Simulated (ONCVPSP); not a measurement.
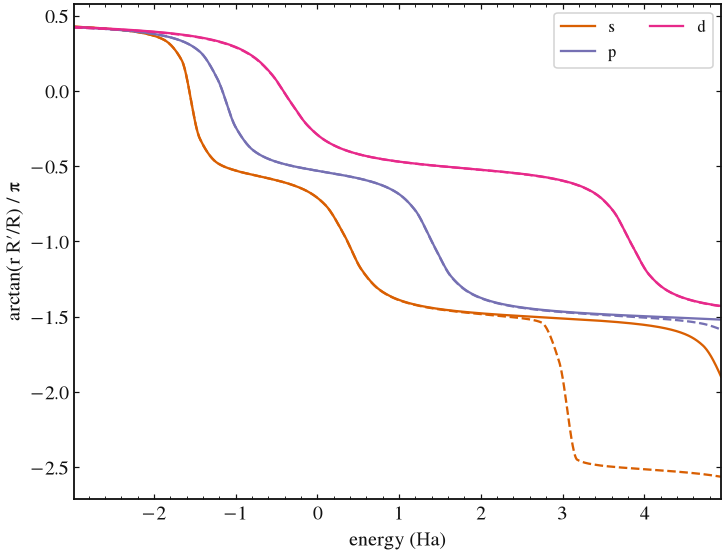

Figure 1. Unwrapped phase arctan(r R′/R) in units of π against energy, all-electron (solid) and pseudo (dashed); the pseudo phase is matched to the all-electron one at the reference energy. Here R(r) is the radial function. Not drawn: f: not judged.

- Range over which the phases agree within 0.05 rad: s: up to about 2.5 Ha; p: up to about 4.4 Ha; d: over the whole range drawn.
- Ghost states: Going away from the reference energies, the phases part by more than π/2 in: s at about 3.0 Ha (above its reference energy, pseudo phase lower, at the flagged ghost). Such a step is either a state that only one of the two atoms has or an ordinary level shifted in energy. The separate test gives: no bound ghost flagged; GHOST(+) flagged for s at 86.1 eV.
- Poles, where the radial function vanishes at the test radius: s: all-electron at -1.2 and 2.6 Ha, pseudo at -1.2, 2.3 and 3.7 Ha; p: all-electron at -0.3 and 4.1 Ha, pseudo at -0.3 and 3.8 Ha; d: all-electron at 1.5 Ha, pseudo at 1.5 Ha.

Ba: pseudopotential generation

System: barium (Ba, Z = 56), core [Kr] 4d10, reference valence 5s2 5p6 6s1.5 (an ion of charge +0.5), valence charge 10.
Method: ONCV potential, PBE, scalar-relativistic, made with ONCVPSP 4.0.1.

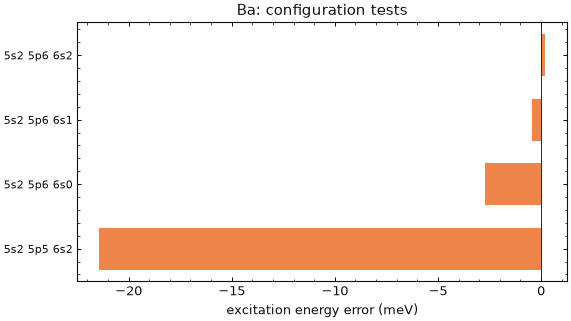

Figure 2. Errors, all-electron minus pseudo, of the energies of valence configurations relative to the unpolarised reference 5s2 5p6 6s1.5.

- Worst configuration: 5s2 5p5 6s2 (charge +1): the error is -21 meV on an all-electron energy of +21.14 eV relative to the reference, or 0.1 %.
- Errors in meV: 5s2 5p6 6s2: +0.2; 5s2 5p6 6s1: -0.4; 5s2 5p6 6s0: -2.7; 5s2 5p5 6s2: -21.
- Configurations within 10 meV and within 50 meV: 3 and 4 of 4.

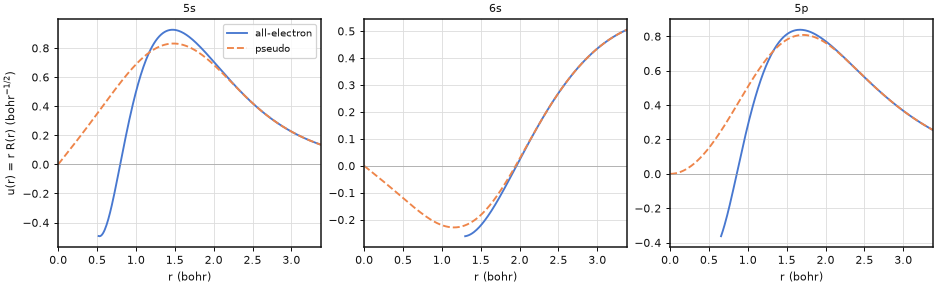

Figure 3. Pseudo-waves (dashed) against the all-electron radial functions (solid). The innermost oscillations of some all-electron curves aren't drawn. Reference configuration 5s2 5p6 6s1.5.

- Matching radii: 5s at 2.60 bohr; 6s at 2.60 bohr; 5p at 2.45 bohr. The curves merge smoothly, so the plot gives these only roughly.
- Nodes of the pseudo-waves: 5s has no node; 6s has a node at about 1.9 bohr; 5p has no node. A node in 6s is expected, since a lower shell of the same l is also in the valence and the two must stay orthogonal.

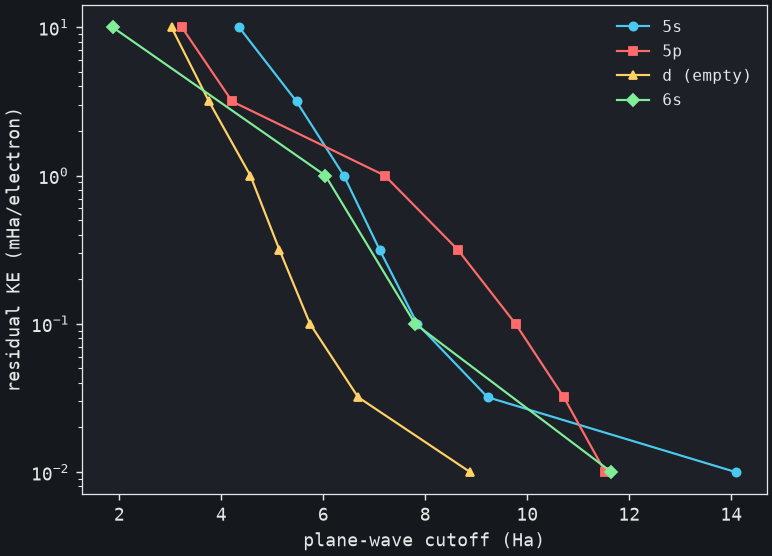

Figure 4. Residual kinetic energy of the pseudo-waves (the first of each channel, and further valence shells) beyond the plane-wave cutoff, as the generator prints it.

- Cutoffs for the occupied states: 7.2 Ha for 1 mHa and 9.8 Ha for 0.1 mHa per electron. The first is set by 5p.
- Cutoffs for 1 mHa per electron: 5p: 7.2 Ha; 5s: 6.4 Ha; 6s: 6.0 Ha; d (empty): 4.6 Ha.

These pictures come from the run below.

Input:
```
# ATOM AND REFERENCE CONFIGURATION
# atsym  z   nc   nv     iexc    psfile
  Ba 56.00    9    3        4      upf
#
#   n    l    f
    1    0    2.00
    2    0    2.00
    2    1    6.00
    3    0    2.00
    3    1    6.00
    3    2   10.00
    4    0    2.00
    4    1    6.00
    4    2   10.00
    5    0    2.00
    5    1    6.00
    6    0    1.50
#
# PSEUDOPOTENTIAL AND OPTIMIZATION
# lmax
    2
#
#   l,   rc,      ep,       ncon, nbas, qcut
    0    2.60    0.00    4    8    4.20
    1    2.45    0.00    3    7    5.00
    2    2.20    0.07    4    8    4.50
#
# LOCAL POTENTIAL
# lloc, lpopt,  rc(5),   dvloc0
    4    1    1.90    0.00
#
# VANDERBILT-KLEINMAN-BYLANDER PROJECTORs
# l, nproj, debl
    0    2    0.50
    1    2    1.60
    2    2    3.90
#
# MODEL CORE CHARGE
# icmod, fcfact, rcfact
    3    3.75    1.25
#
# LOG DERIVATIVE ANALYSIS
# epsh1, epsh2, depsh
   -3.00    5.00    0.02
#
# OUTPUT GRID
# rlmax, drl
    6.00    0.01
#
# TEST CONFIGURATIONS
# ncnf
    4
# nvcnf
#   n    l    f
    3
    5    0    2.00
    5    1    6.00
    6    0    2.00
#
    3
    5    0    2.00
    5    1    6.00
    6    0    1.00
#
    3
    5    0    2.00
    5    1    6.00
    6    0    0.00
#
    3
    5    0    2.00
    5    1    5.00
    6    0    2.00
#
```

Command:
```bash
oncvpsp.x < Ba.dat > Ba.out
```

The program's output (extracts):
```
ONCVPSP  (Optimized Norm-Conservinng Vanderbilt PSeudopotential)
scalar-relativistic version 4.0.1

#   n    l    f        energy (Ha)
    1    0    2.00    -1.3693930E+03
    2    0    2.00    -2.1653009E+02
    2    1    6.00    -1.9416868E+02
    3    0    2.00    -4.5785503E+01
    3    1    6.00    -3.8617682E+01
    3    2   10.00    -2.8210631E+01
    4    0    2.00    -9.0632121E+00
    4    1    6.00    -6.7515150E+00
    4    2   10.00    -3.3956343E+00
    5    0    2.00    -1.3366523E+00
    5    1    6.00    -7.8710384E-01
    6    0    1.50    -1.9627931E-01

Reference configufation results
  iterations    27
  all-electron total energy (Ha)   -8.13548619D+03

Begin loop to  construct optimized pseudo wave functions
and semi-local pseudopoentials for all angular momenta

Calculating optimized projector #   1

 for l=   0

    Fraction of norm inside rc  0.947467
    Optimizing pswf for qcut=   4.20 a_B^-1,  ecut=   8.83 Ha
    Residual kinetic energy error=  2.11D-05 Ha

    Energy error per electron        Cutoff
         Ha          eV             Ha
         0.01000     0.27211        4.35
         0.00100     0.02721        6.40
         0.00010     0.00272        7.84
         0.00001     0.00027       14.09

Calculating optimized projector #   2

 for l=   0

    Fraction of norm inside rc  0.071375
    Optimizing pswf for qcut=   4.20 a_B^-1,  ecut=   8.83 Ha
    Residual kinetic energy error=  2.34D-05 Ha

    Energy error per electron        Cutoff
         Ha          eV             Ha
         0.01000     0.27211        1.87
         0.00100     0.02721        6.04
         0.00010     0.00272        7.80
         0.00001     0.00027       11.65

   Wellstate for l =  1  n =  7
     eigenvalue =   0.8129
     asymptotic potential =   1.3129
     half-point radius =  5.3703

Calculating optimized projector #   1

 for l=   1

    Fraction of norm inside rc  0.810865
    Optimizing pswf for qcut=   5.01 a_B^-1,  ecut=  12.53 Ha
    Residual kinetic energy error=  2.55D-06 Ha

    Energy error per electron        Cutoff
         Ha          eV             Ha
         0.01000     0.27211        3.23
         0.00100     0.02721        7.20
         0.00010     0.00272        9.77
         0.00001     0.00027       11.53

Calculating optimized projector #   2

 for l=   1

    Fraction of norm inside rc  0.108550
    Optimizing pswf for qcut=   5.01 a_B^-1,  ecut=  12.53 Ha
    Residual kinetic energy error=  1.29D-05 Ha

    Energy error per electron        Cutoff
         Ha          eV             Ha
         0.01000     0.27211        3.61
         0.00100     0.02721        8.21
         0.00010     0.00272       10.78
         0.00001     0.00027       13.70

WARNING wellstate: moderately localized bound state found for n= 5 l=  2
WARNING scattering state with energy  0.05000000
WARNING will be used for the first projector

   Wellstate for l =  2  n =  6
     eigenvalue =   0.0500
     asymptotic potential =   0.5500
     half-point radius = 13.0602

   Wellstate for l =  2  n =  8
     eigenvalue =   3.9500
     asymptotic potential =   4.4500
     half-point radius =  4.0468

Calculating optimized projector #   1

 for l=   2

    Fraction of norm inside rc  0.085518
    Optimizing pswf for qcut=   4.49 a_B^-1,  ecut=  10.10 Ha
    Residual kinetic energy error=  7.07D-06 Ha

    Energy error per electron        Cutoff
         Ha          eV             Ha
         0.01000     0.27211        3.02
         0.00100     0.02721        4.57
         0.00010     0.00272        5.74
         0.00001     0.00027        8.88

Calculating optimized projector #   2

 for l=   2

    Fraction of norm inside rc  0.117492
    Optimizing pswf for qcut=   4.49 a_B^-1,  ecut=  10.10 Ha
    Residual kinetic energy error=  1.84D-03 Ha

    Energy error per electron        Cutoff
         Ha          eV             Ha
         0.01000     0.27211        7.42
         0.00100     0.02721       10.95
         0.00010     0.00272       28.04
         0.00001     0.00027       55.35

Construct Vanderbilt / Kleinmman-Bylander projectors

B matrix Hermiticity error, ll=   0
   1   2    6.8722E-05

  Orthonormal projector coefficients  3.7166E+00  6.6374E-01

B matrix Hermiticity error, ll=   1
   1   2   -1.1555E-04

  Orthonormal projector coefficients  2.7102E+00  4.6583E-01

B matrix Hermiticity error, ll=   2
   1   2   -9.9330E-05

  Orthonormal projector coefficients  2.2101E+00  4.8620E-01

Model core correction analysis
  based on d2Exc/dn_idn_j

d2excae - all-electron derivatives

   -2.590884D-02   -2.251070D-02   -1.997542D-03
   -2.251063D-02   -2.278065D-02   -3.317837D-03
   -1.996234D-03   -3.315063D-03   -2.997445D-02

d2excps - pseudofunction derivatives with no core correction

   -3.455348D-02   -2.569877D-02   -3.072681D-03
   -2.569941D-02   -2.471244D-02   -3.741886D-03
   -3.072111D-03   -3.739142D-03   -3.010480D-02

rms 2nd derivative error    3.357971E-03

rmatch, rhocmatch    1.2740    2.6819

Teter function model core charge with specified parameters

d2excps - pseudofunction derivatives with core correction

   -2.531988D-02   -2.192795D-02   -2.103155D-03
   -2.192779D-02   -2.277067D-02   -3.352570D-03
   -2.101852D-03   -3.349790D-03   -3.000139D-02

rms 2nd derivative error    3.418460E-04

Pseudoatom total energy  -25.787961

Diagnostic tests using Vanderbilt-Kleinman-Bylander pseudopotentials
  1 or more projectors used as specified by nproj input data

   l    rcore       rmatch      e in        delta e   norm test  slope test

   0   2.6117609   2.6910596  -1.3366523   0.0000004   1.0000870   1.0000830
   0   2.6117609   2.6910596  -0.1962793   0.0000009   1.0000191   1.0000160

   1   2.4601048   2.5347989  -0.7871038   0.0000085   1.0000697   1.0000896
   1   2.4601048   2.5347989   0.8128962   0.0000363   1.0001574   1.0001574

   2   2.2089707   2.2760398   0.0500000   0.0000039   1.0000700   1.0000700
   2   2.2089707   2.2760398   3.9500000   0.0001010   1.0002114   1.0002114

 Testing for bound ghosts
   n   l    E NL Schr. Eq   E Basis Diag.   E Cutoff

   1   0       -1.336652       -1.336652     38.78
   2   0       -0.196278       -0.180899     38.78

   2   1       -0.787095       -0.787093     36.87

   3   2       -0.163030       -0.149776     70.45

 Testing for highly-localized positive-energy ghosts
       l    <radius>/rc     E Basis Diag.   E Cutoff

       0        0.926769        3.165835     38.78  WARNING - GHOST(+)

Test configuration 0

   n   l     f        eae           eps        diff
   1   0  2.0000-1369.39297433
   2   0  2.0000 -216.53009471
   2   1  6.0000 -194.16867885
   3   0  2.0000  -45.78550340
   3   1  6.0000  -38.61768157
   3   2 10.0000  -28.21063070
   4   0  2.0000   -9.06321213
   4   1  6.0000   -6.75151500
   4   2 10.0000   -3.39563435
   5   0  2.0000   -1.33665232   -1.33665192    4.08D-07
   5   1  6.0000   -0.78710384   -0.78709533    8.51D-06
   6   0  1.5000   -0.19627931   -0.19627843    8.79D-07

    Total energies and differences
      AE_ref= -8.13548619D+03  AE_tst= -8.13548619D+03  dif=  0.00D+00
      PS_ref= -2.57879614D+01  PS_tst= -2.57879614D+01  dif=  6.75D-14
      PSP excitation error= -6.75D-14

Test configuration 1

   n   l     f        eae           eps        diff
   1   0  2.0000-1369.29264064
   2   0  2.0000 -216.42985192
   2   1  6.0000 -194.06843521
   3   0  2.0000  -45.68531165
   3   1  6.0000  -38.51749017
   3   2 10.0000  -28.11043303
   4   0  2.0000   -8.96320065
   4   1  6.0000   -6.65153335
   4   2 10.0000   -3.29572544
   5   0  2.0000   -1.23751751   -1.23738684    1.31D-04
   5   1  6.0000   -0.68855370   -0.68854105    1.27D-05
   6   0  2.0000   -0.11870029   -0.11869619    4.10D-06

    Total energies and differences
      AE_ref= -8.13548619D+03  AE_tst= -8.13556470D+03  dif= -7.85D-02
      PS_ref= -2.57879614D+01  PS_tst= -2.58664767D+01  dif= -7.85D-02
      PSP excitation error=  7.17D-06

Test configuration 2

   n   l     f        eae           eps        diff
   1   0  2.0000-1369.50398918
   2   0  2.0000 -216.64096746
   2   1  6.0000 -194.27955283
   3   0  2.0000  -45.89629567
   3   1  6.0000  -38.72847327
   3   2 10.0000  -28.32143240
   4   0  2.0000   -9.17372085
   4   1  6.0000   -6.86197691
   4   2 10.0000   -3.50598332
   5   0  2.0000   -1.44575548   -1.44596443   -2.09D-04
   5   1  6.0000   -0.89524465   -0.89524979   -5.14D-06
   6   0  1.0000   -0.27872394   -0.27873600   -1.21D-05

    Total energies and differences
      AE_ref= -8.13548619D+03  AE_tst= -8.13536764D+03  dif=  1.19D-01
      PS_ref= -2.57879614D+01  PS_tst= -2.56693948D+01  dif=  1.19D-01
      PSP excitation error= -1.59D-05

Test configuration 3

   n   l     f        eae           eps        diff
   1   0  2.0000-1369.75439333
   2   0  2.0000 -216.89093282
   2   1  6.0000 -194.52951872
   3   0  2.0000  -46.14601288
   3   1  6.0000  -38.97818831
   3   2 10.0000  -28.57117975
   4   0  2.0000   -9.42254091
   4   1  6.0000   -7.11064805
   4   2 10.0000   -3.75430092
   5   0  2.0000   -1.68980461   -1.69070828   -9.04D-04
   5   1  6.0000   -1.13581909   -1.13589446   -7.54D-05

    Total energies and differences
      AE_ref= -8.13548619D+03  AE_tst= -8.13500083D+03  dif=  4.85D-01
      PS_ref= -2.57879614D+01  PS_tst= -2.53025036D+01  dif=  4.85D-01
      PSP excitation error= -1.00D-04

Test configuration 4

   n   l     f        eae           eps        diff
   1   0  2.0000-1369.70866090
   2   0  2.0000 -216.84178990
   2   1  6.0000 -194.48089411
   3   0  2.0000  -46.09436303
   3   1  6.0000  -38.92659464
   3   2 10.0000  -28.51968932
   4   0  2.0000   -9.36679905
   4   1  6.0000   -7.05453020
   4   2 10.0000   -3.69693049
   5   0  2.0000   -1.59912552   -1.60150821   -2.38D-03
   5   1  5.0000   -1.03093839   -1.03192266   -9.84D-04
   6   0  2.0000   -0.33057371   -0.33060581   -3.21D-05

    Total energies and differences
      AE_ref= -8.13548619D+03  AE_tst= -8.13470924D+03  dif=  7.77D-01
      PS_ref= -2.57879614D+01  PS_tst= -2.50102233D+01  dif=  7.78D-01
      PSP excitation error= -7.87D-04
```

Summary:

- outcome: generated
- cutoffs needed: 7.2 Ha and 9.8 Ha (the cutoffs at which the residual kinetic energy of the hardest occupied pseudo-wave falls to 1 and 0.1 mHa per electron)
- ghost test: no bound ghost flagged; GHOST(+) flagged for s at 86.1 eV
- largest excitation error: -21 meV (all-electron minus pseudo) for 5s2 5p5 6s2, out of 4 test configurations
- rms error of d²Exc/dni dnj: 3.36 mHa without and 0.34 mHa with the model core
- range over which the phases arctan(r R′/R) at the test radius agree within 0.05 rad (a looser test near the poles than one of phase shifts): s: up to about 2.5 Ha; p: up to about 4.4 Ha; d: over the whole range computed; f: not judged, local potential alone
- hardware: 1 CPU thread, shared host
- wall time: 4.4 s

Notes:

Warnings of the program, in the generation or the tests: wellstate: moderately localized bound state found for n= 5 l= 2.
